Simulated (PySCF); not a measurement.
## Electronic structure of C5H8F2O2Si (SMILES CC(=O)/C=C(\O[SiH3])C(F)F) in real space

Input file:

```
{"job": {"kind": "nmr", "xc": "PBE0", "basis": "pcSseg-1"}, "charge": 0, "multiplicity": 1}
C      2.625044    -0.782907     0.628889
C      1.192081    -0.720494     0.175391
O      0.607847    -1.717547    -0.218565
C      0.580554     0.590001     0.229463
C     -0.693841     0.833913    -0.145753
O     -1.602071     0.004542    -0.564840
Si    -1.777610    -1.664507    -0.672786
C     -1.205869     2.270775    -0.071955
F     -1.362432     2.650999     1.220635
F     -0.315250     3.137647    -0.608314
H      3.228119    -0.104055     0.029524
H      2.691825    -0.463165     1.667092
H      3.005038    -1.796188     0.531750
H      1.182906     1.419272     0.563041
H     -1.157870    -2.155903    -1.889600
H     -3.225830    -1.561179    -0.909887
H     -1.611765    -2.325702     0.611082
H     -2.169636     2.390815    -0.586824
```

Command:

```sh
OMP_NUM_THREADS=1 python probes_run.py task.json out
```

Geometry: GFN2-xTB.

Computed with PySCF, PBE0/pcSseg-1, SCF density, gas phase, non-relativistic.

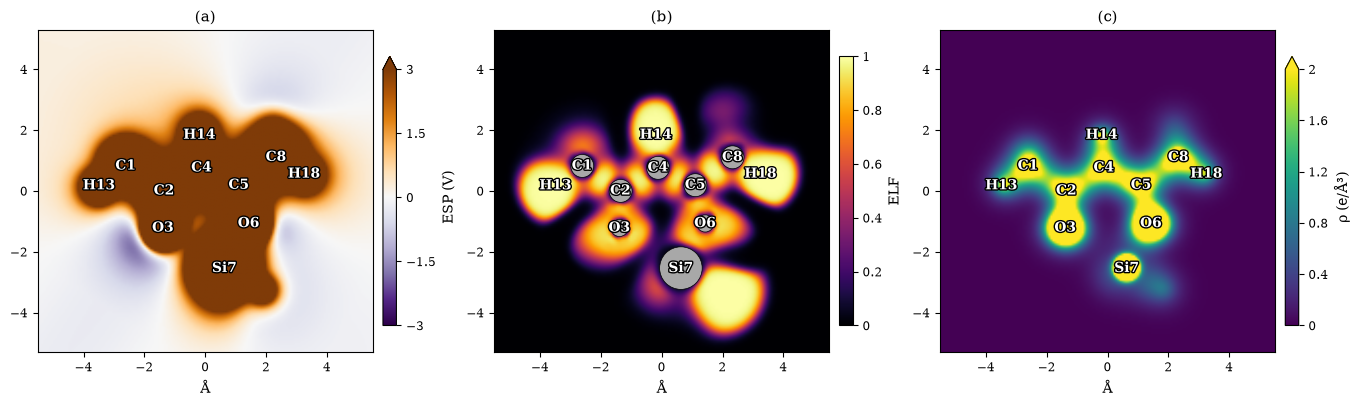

Figure 1. (a) electrostatic potential; (b) electron localisation function; (c) total electron density on the plane of atoms C4, C5 and O6. Grey discs cover the atomic cores in the ELF map.

### Interpret the plot.

Atoms in the plane: C, O, Si and H.
C–O (1.22 Å): the density is about 3.2 e/Å³ at the midpoint; the ELF peaks at about 0.85 between the atoms: a short, multiple covalent bond.
C–C (1.35 Å): ρ is about 2.2 e/Å³ halfway; the ELF peaks at about 0.95 between the atoms; a covalent bond.
Si–O (1.68 Å): ρ is about 0.97 e/Å³ halfway; the ELF peaks at about 0.90 between the atoms: a shared but strongly polarised pair.
C–H (1.08 Å): ρ is about 2 e/Å³ halfway; the ELF climbs to about 1 towards the hydrogen, as it does in any bond to H; a covalent bond by its length.
C–O (1.30 Å): ρ is about 2.6 e/Å³ halfway; the ELF peaks at about 0.85 between the atoms: a short, strongly polar bond.
The ELF also peaks beside O3 and O6, away from the bonds: lone-pair regions.
In this plane, outside the dense part of the molecule, the potential is most negative (−1.8 V) near O3.

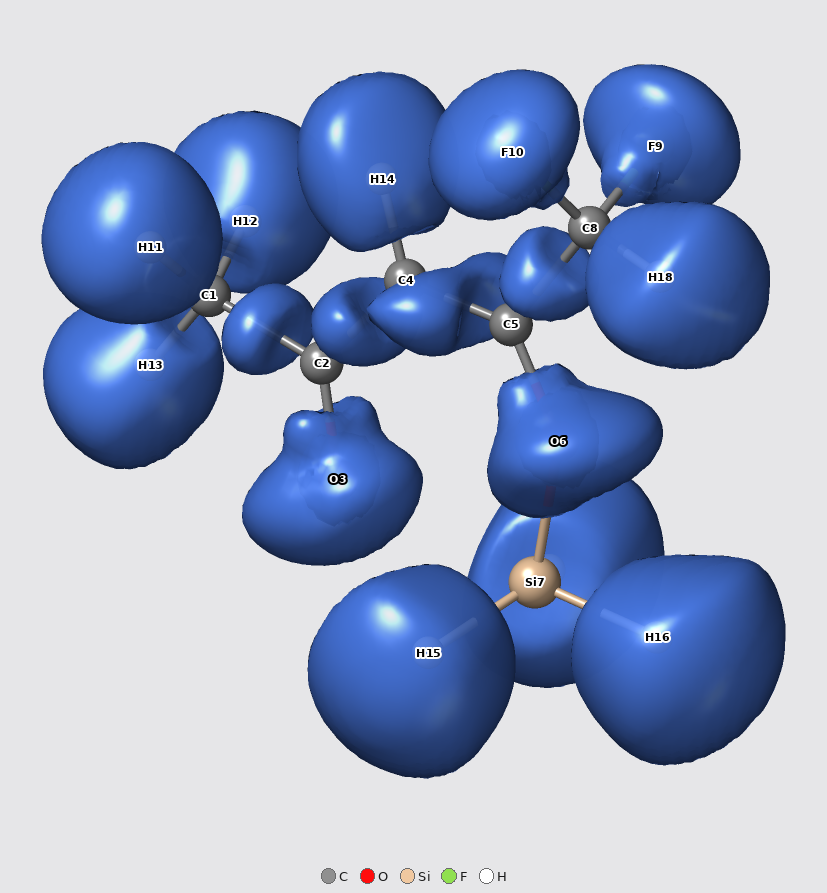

Figure 2. Isosurface of the electron localisation function at 0.75 (blue), seen at a tilt. Only the valence region is drawn (cores and ρ < 0.01 e/Å³ removed).

### Where are the electrons localised?

The ELF exceeds this value in four regions between bonded C–C atoms (shared pairs), eight regions around hydrogen nuclei, two regions on F in which the atom's valence shell and bonds are merged and two regions on O in which the atom's valence shell and bonds are merged.

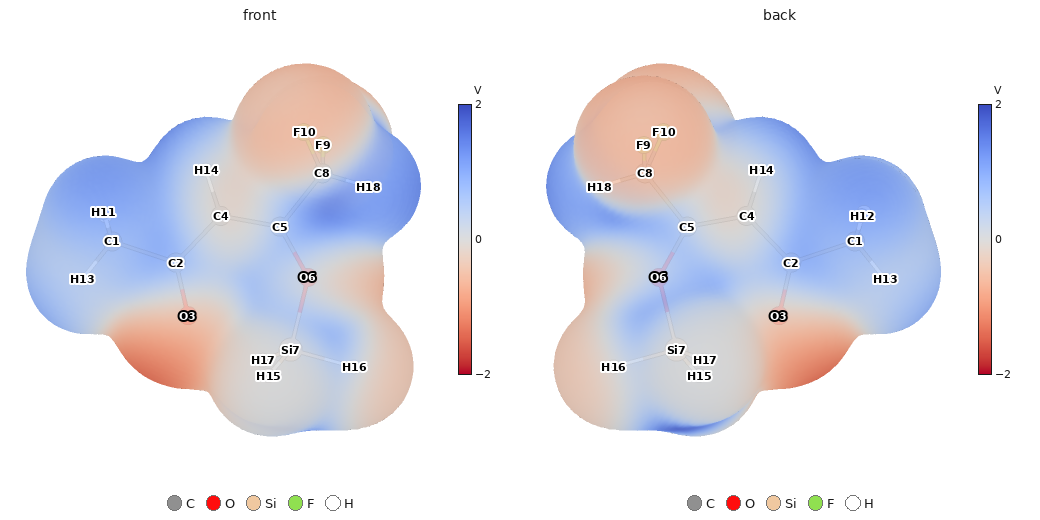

Figure 3. The molecular electrostatic potential painted on the density surface at 0.002 e/bohr³, seen from the front and from behind; red is negative and blue positive.

### Describe the electrostatic potential map.

The most negative region (about −1.3 V, or −30 kcal/mol for a unit charge) lies over O3, the most positive (about +1.5 V, or +35 kcal/mol for a unit charge) over Si7. O3 is a likely acceptor of a hydrogen bond.

### How polar is the molecule by this calculation?

Its dipole moment is 1.47 D.

Time and hardware: the PBE0/pcSseg-1 NMR shielding run behind this (18 atoms in its input) took 70 s (wall time) on one thread of Arm Neoverse V1, with a peak memory of 1 GiB. The host was shared with other jobs, which can slow a run.
